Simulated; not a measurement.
# Te2As (built on the sites of a database entry of BiO2): from the cell to its phonons

Task: relax Te2As (built on the sites of a database entry of BiO2), then find its harmonic phonons.

Method: DFT LDA, scalar-relativistic, plane waves, PAW.

The structure was built from a prototype and need not be the compound's stable phase.

## (1) The starting structure

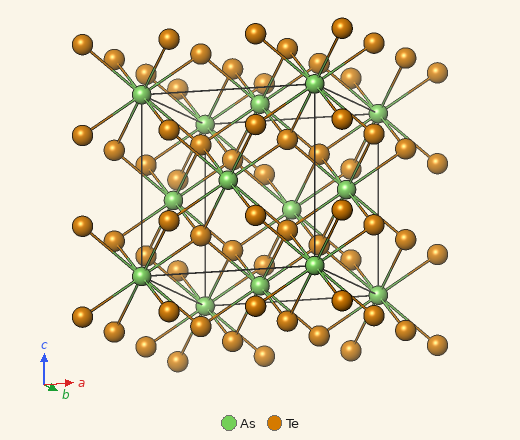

The starting structure, seen from a free direction (arsenic green, tellurium orange). This picture shows the conventional cell, with its axes. Some periodic images of atoms are drawn too.

## (2) Rough relaxation

The start is far from rest, so a relaxation with loose tolerances brings it close first.

File input.yaml:

```yaml
crystal:
  lattice:
    - [0.0, 3.23219, 3.23219]
    - [3.23219, 0.0, 3.23219]
    - [3.23219, 3.23219, 0.0]
  atoms:
    - { symbol: As, position: [0.0, 0.0, 0.0] }
    - { symbol: Te, position: [0.75, 0.75, 0.75] }
    - { symbol: Te, position: [0.25, 0.25, 0.25] }
kpoints:
  mp_grid: { grid: [6, 6, 6] }
hamiltonian:
  xc: lda
scf:
  occupations: { method: gaussian, width: 0.1 }
output:
  forces: true
  stress: true
  eigenvalues: true
relax:
  adjacent_minimum: "off"
  f_tol: 0.05
  max_steps: 80
  cell: { stress_tol: 0.5 }
```

Started as:

```sh
dft run input.yaml --threads 8 --pin off --max-ram 14336MiB --backend cpu --events-out ev --progress --plain --runs-dir out
```

Numbers of over 12 decimals in the logs are rounded to 6 here.

Output:

```text
The last accepted step is kept in <dir> (removed where the run ends without a failure and the disk answers)
Engine: dft, aarch64-unknown-linux-gnu
Pseudopotentials: kind: paw
Pseudopotential: As, paw, valence charge 15, recommended cutoff 420 eV (normal), As.paw
Pseudopotential: Te, paw, valence charge 16, recommended cutoff 420 eV (normal), Te.paw
Functional definition: SPW92
  exchange = slater_x
[...]
F+E_penalty+E_count = -18427.09513490 eV   max|allowed force component| = 3.739e-17 eV/Å   (the final SCF, on the basis selected at the relaxed cell)
  cell:  # Å, volume = 82.9231 Å³
    - [0, 3.461108, 3.461108]
    - [3.461108, 0, 3.461108]
    - [3.461108, 3.461108, 0]
  atoms:
    - { symbol: As, position: [0, 0, 0] }
    - { symbol: Te, position: [0.750000, 0.750000, 0.750000] }
    - { symbol: Te, position: [0.250000, 0.250000, 0.250000] }
[key lines of the parts left out:]
SCF converged after 5 iterations
Free energy (F): -18427.095135 eV
Fermi energy:    10.047216 eV
P = ⅓ Tr σ = 0.1145 GPa (1.145 kbar)
```

Wall time 2 s (8 threads of Arm Neoverse V1, shared host); peak memory 0.34 GiB; 12 s of CPU time.

Relaxation path:

| step | energy less that of the first step (eV) | largest force component (eV/Å) | pressure (GPa) | volume (Å³) |
| --- | --- | --- | --- | --- |
| 1 | 0.0000 | 0.0000 | 19.27 | 67.53 |
| 2 | -0.7181 | 0.0000 | 4.51 | 77.90 |
| 3 | -0.7814 | 0.0000 | 1.03 | 81.72 |
| 4 | -0.7852 | 0.0000 | 0.10 | 82.92 |
| 5* | -0.7895 | 0.0000 | 0.11 | 82.92 |

Relaxation steps marked * repeat the geometry before them on a plane-wave basis chosen anew for their cell, so energy and pressure can jump there.

The run keeps the 48 symmetry operations that it works with, so distortions that break them were not tested.

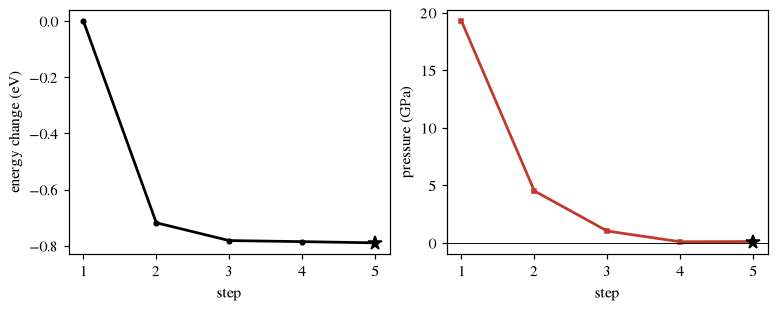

Energy and pressure along the relaxation. Stars mark steps on a basis chosen anew.

```csv
"conventional cell, symmetrised",before,after,change
a (Å),6.464,6.922,+7.1 %
b (Å),6.464,6.922,+7.1 %
c (Å),6.464,6.922,+7.1 %
volume (Å³/atom),22.51,27.64,+22.8 %
```

Final coordinates:

```xyz
3
Lattice="0.0000 3.4611 3.4611 3.4611 0.0000 3.4611 3.4611 3.4611 0.0000" Properties=species:S:1:pos:R:3 pbc="T T T"
As    0.0000    0.0000    0.0000
Te    5.1917    5.1917    5.1917
Te    1.7306    1.7306    1.7306
```

This step gave:

```yaml
pressure: 0.1145 GPa
volume_per_atom: 27.64 Å³
gap_on_the_k_mesh: 0 eV
```

In this step the volume went from 22.51 to 27.64 Å³/atom.

## (3) Bringing the structure to rest

The cell and atoms are relaxed, since residual forces and stress would shift the frequencies.

input.yaml, the sections that differ from step 2:

```yaml
crystal:
  lattice:
    - [0.0, 3.4611082947, 3.4611082947]
    - [3.4611082947, 0.0, 3.4611082947]
    - [3.4611082947, 3.4611082947, 0.0]
  atoms:
    - { symbol: As, position: [0.0, 0.0, 0.0] }
    - { symbol: Te, position: [0.75, 0.75, 0.75] }
    - { symbol: Te, position: [0.25, 0.25, 0.25] }
kpoints:
  mp_grid: { grid: [10, 10, 10] }
relax:
  adjacent_minimum: "off"
  f_tol: 0.005
  max_steps: 80
  cell: { stress_tol: 0.05 }
# hamiltonian, scf, output: as in step 2
```

Output:

```text
[...]
Crystal: 3 atoms, lattice volume = 82.923 Å³
Basis set: ecut = 420 eV, 1639 PW (Γ)
Bands: 29, of which v1, the nominal top of the filled ones, is band 24 counted from 1 (23 counted from 0)
Symmetry: 48 space group operations
[...]
k-points: 47 of 1000
[...]
--- Relaxed structure (3 steps of the walk, 3 accepted, 1 SCFs on fresh bases) ---
[...]
cell:  # Å, volume = 83.4362 Å³
    - [0, 3.468233, 3.468233]
    - [3.468233, 0, 3.468233]
    - [3.468233, 3.468233, 0]
  atoms:
    - { symbol: As, position: [0, 0, 0] }
    - { symbol: Te, position: [0.750000, 0.750000, 0.750000] }
    - { symbol: Te, position: [0.25, 0.25, 0.25] }
[key lines of the parts left out:]
SCF converged after 6 iterations
Free energy (F): -18427.051827 eV
Fermi energy:    10.087818 eV
P = ⅓ Tr σ = -0.0021 GPa (-0.021 kbar)
```

Wall time 4.2 s (8 threads); peak memory 0.45 GiB.

The steps of the relaxation:

```csv
step,energy less that of the first step (eV),largest force component (eV/Å),pressure (GPa),volume (Å³)
1,0.0000,0.0000,0.36,82.92
2,-0.0002,0.0000,-0.20,83.72
3,-0.0005,0.0000,0.00,83.44
4*,-0.0006,0.0000,0.00,83.44
```

Relaxation steps marked * repeat the geometry before them on a plane-wave basis chosen anew for their cell, so energy and pressure can jump there.

The run keeps the 48 symmetry operations that it works with, so distortions that break them were not tested.

| conventional cell, symmetrised | before | after | change |
| --- | --- | --- | --- |
| a (Å) | 6.922 | 6.936 | +0.2 % |
| b (Å) | 6.922 | 6.936 | +0.2 % |
| c (Å) | 6.922 | 6.936 | +0.2 % |
| volume (Å³/atom) | 27.64 | 27.81 | +0.6 % |

The relaxed structure:

```
As Te
1.0
     0.00000    3.46823    3.46823
     3.46823    0.00000    3.46823
     3.46823    3.46823    0.00000
As Te
1 2
Direct
  0.00000 0.00000 0.00000
  0.75000 0.75000 0.75000
  0.25000 0.25000 0.25000
```

Numbers from this step:

* pressure: -0.002084 GPa
* volume per atom: 27.81 Å³

In this step the volume went from 27.64 to 27.81 Å³/atom.

## (4) Relaxing to small forces for the phonons

Phonons need a cell at rest on their own settings, so the relaxation is repeated with tight tolerances on forces and stress on the k mesh and occupations of the first response run.

input.yaml, the sections that differ from step 3:

```yaml
crystal:
  lattice:
    - [0.0, 3.4682328996, 3.4682328996]
    - [3.4682328996, 0.0, 3.4682328996]
    - [3.4682328996, 3.4682328996, 0.0]
  atoms:
    - { symbol: As, position: [0.0, 0.0, 0.0] }
    - { symbol: Te, position: [0.75, 0.75, 0.75] }
    - { symbol: Te, position: [0.25, 0.25, 0.25] }
scf:
  occupations: { method: methfessel_paxton, width: 0.15 }
relax:
  adjacent_minimum: "off"
  f_tol: 0.001
  max_steps: 60
  cell: { stress_tol: 0.01 }
# kpoints, hamiltonian, output: as in step 3
```

Output:

```text
[...]
Crystal: 3 atoms, lattice volume = 83.436 Å³
Basis set: ecut = 420 eV, 1639 PW (Γ)
Bands: 29, of which v1, the nominal top of the filled ones, is band 24 counted from 1 (23 counted from 0)
Symmetry: 48 space group operations
[...]
k-points: 47 of 1000
[...]
--- Relaxed structure (1 steps of the walk, 1 accepted, 1 SCFs on fresh bases) ---
[...]
cell:  # Å, volume = 83.4362 Å³
    - [0.0, 3.4682328996, 3.4682328996]
    - [3.4682328996, 0.0, 3.4682328996]
    - [3.4682328996, 3.4682328996, 0.0]
  atoms:
    - { symbol: As, position: [0.0, 0.0, 0.0] }
    - { symbol: Te, position: [0.750000, 0.750000, 0.750000] }
    - { symbol: Te, position: [0.25, 0.25, 0.25] }
[key lines of the parts left out:]
SCF converged after 6 iterations
Free energy (F): -18427.046858 eV
Fermi energy:    10.090676 eV
P = ⅓ Tr σ = -0.0097 GPa (-0.097 kbar)
```

Elapsed: 2.2 s, on 8 threads; peak memory 0.43 GiB.

Little changed from the start: no atom moved by 0.005 Å and no cell edge by 0.1 %.

Numbers from this step:

* pressure: -0.009696 GPa

The forces vanish by symmetry and the pressure is -0.010 GPa, within the tolerances set. The cell now holds 27.81 Å³/atom.

## (5) Zone-centre response

The zone centre comes first: it holds the modes that light can see, as far as symmetry allows. No field response is asked, since the mesh shows no gap.

Edit input.yaml of step 4 so:

```diff
@@ -16,9 +16,4 @@
 output:
-  forces: true
-  stress: true
   eigenvalues: true
-relax:
-  adjacent_minimum: "off"
-  f_tol: 0.001
-  max_steps: 60
-  cell: { stress_tol: 0.01 }
+phonons:
+  method: dfpt
```

Output:

```text
zone centre: on kpoints.mp_grid the ground state, and the responses unless they are solved on pairs of k-points, stand on 102 of the mesh's 1000 k-points, reduced under 8 symmetry operations, with k and −k counted as one. Each operation leaves every solved displacement unchanged or reverses it
[...]
Crystal: 3 atoms, lattice volume = 83.436 Å³
Basis set: ecut = 420 eV, 1639 PW (Γ), exchange–correlation on 72×72×72 points (8 copies of the dense FFT grid, shifted against one another)
Bands: 29, of which v1, the nominal top of the filled ones, is band 24 counted from 1 (23 counted from 0)
Symmetry: 48 space group operations
k-points: 102 of 1000 (irreducible under 8 space group operations, time reversal used)
[...]
SCF iter   1: F=—  HF=-18427.063834 eV  |F-HF|=—  |Δ(HF+E_count)|=         —  Δρ=6.42e-3  dr2=5.29e-2  ethr=1.77e-3  ⟨swp⟩=6.6  Hψ=12808  notcnv=0
[...]
SCF iter   9: F=-18427.046859 eV  HF=-18427.046859 eV  |F-HF|=0.00e0  |Δ(HF+E_count)|=    0.00e0  S|Δr|=    0.00e0  Δρ=2.09e-8  dr2=2.73e-13  ethr=1.00e-12  ⟨swp⟩=9.3  Hψ=13807  notcnv=0
SCF 1 converged in 9 iterations: F = -18427.046859 eV  dr2 = 2.73e-13
[...]
DFPT response loops at Γ: preconditioner auto → Kerker (q_TF=auto, 2.479 Å⁻¹) (partly filled bands, converged f_vac=0.054); β = 1.00, the filter's whole step (`scf.mixing.beta` (0.50) is not read by the response loops under this deck's `scf.mixing.preconditioner`; to damp them name `kerker` or `kerker_dos`, under which they read `scf.mixing.beta`, and type it under 1.00, their step now; both keys bind the ground state too); Broyden in place of MSR1
SCF converged after 9 iterations
[...]
Free energy (F): -18427.046859 eV
[...]
Internal energy: -18427.042062 eV  (E = F + TS)
E sigma→0 (E₀):  -18427.045659 eV
Entropy (-TS):   -0.004797 eV (-1.599 meV/atom)
Fermi energy:    10.090676 eV
[...]
--- Band table (eV; the first three rows and the last of 102) ---
  k-point 0: bands = [... 20 lower, 6.5760, 6.9472, 6.9472, 6.9472, 11.0469, 11.0469, 11.0469, 14.3117, ... 1 higher]
  k-point 1: bands = [... 20 lower, 6.3321, 7.1930, 7.1930, 7.8311, 10.9414, 10.9626, 10.9626, 14.6932, ... 1 higher]
  k-point 2: bands = [... 20 lower, 6.0765, 7.4542, 7.4542, 8.9371, 10.9034, 10.9272, 10.9272, 15.6255, ... 1 higher]
  k-point 101: bands = [... 20 lower, 7.2361, 7.3652, 10.6870, 10.8355, 11.2878, 11.8783, 12.0797, 15.8743, ... 1 higher]
--- Phonons (Γ-DFPT): 2 representative perturbations + reference, on 102 of 1000 k-points (Σ response iterations 6) ---
  k mesh reduced under 8 symmetry operations, with k and −k counted as one. Each operation leaves every solved displacement unchanged or reverses it
  ASR residual: 4.449e-5 → 0.000e0 eV/Å²; symmetrization residual: 7.891e-7 eV/Å²
  ASR residual per site (eV/Å²): 4.45e-5 1.56e-5 1.56e-5
  Γ frequencies (cm⁻¹): 0.00 0.00 0.00 50.11 50.11 50.11 84.47 84.47 84.47
  non-analytic LO–TO correction: not included (Born effective charges unavailable; polar crystals: no LO–TO splitting at Γ)
```

It took 11 s on 8 threads; peak memory 1 GiB.

Reading the cycles: dr2 is the Hartree energy of the density residual (eV), the measure of convergence; HF is the Harris–Foulkes estimate of the energy, which meets the free energy F at convergence.

Numbers from this step:

| Property | Result |
| --- | --- |
| sum-rule residual before enforcement | 4.45e-5 eV/Å² |
| point group | m-3m |
| highest optical mode at the zone centre (no LO-TO term) | 84.47 cm⁻¹ |
| lowest optical zone-centre mode | 50.11 cm⁻¹ |

Patterns of degenerate modes are one choice out of their space. The modes at Γ (shares of kinetic energy by element, %):

| mode | frequency (cm⁻¹) | symmetry | As % | Te % |
| --- | --- | --- | --- | --- |
| 1 | 0.0 | acoustic | 23 | 77 |
| 2 | 0.0 | acoustic | 23 | 77 |
| 3 | 0.0 | acoustic | 23 | 77 |
| 4 | 50.1 | T1u | 77 | 23 |
| 5 | 50.1 | T1u | 77 | 23 |
| 6 | 50.1 | T1u | 77 | 23 |
| 7 | 84.5 | T2g | 0 | 100 |
| 8 | 84.5 | T2g | 0 | 100 |
| 9 | 84.5 | T2g | 0 | 100 |

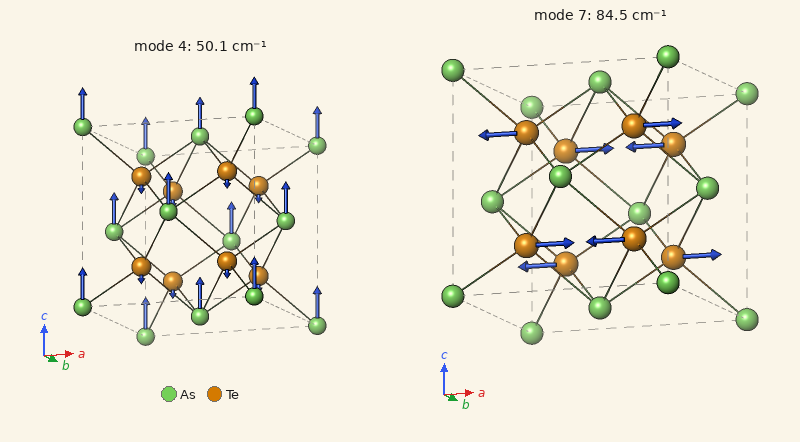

Displacement patterns of modes 4 and 7 at Γ; arrows are exaggerated. Some periodic images of atoms are drawn too.

Before it was imposed, the acoustic sum rule was missed by 4.4e-5 eV/Å². Small misses are needed for a sound result but don't prove that mesh and cutoff are converged. The lowest optical mode is real, 50.1 cm⁻¹.

(Part 1 of 2 ends here.)

[Logs are printed without paths, hosts, clocks, repeated set-up lines and the standing remarks that a program may print on its own settings, such as how far it seeks lower states.]

[Hosts, paths, dates, database ids (printed as entryN), source tags and the programs' standing remarks are cut or masked in the printed files.]
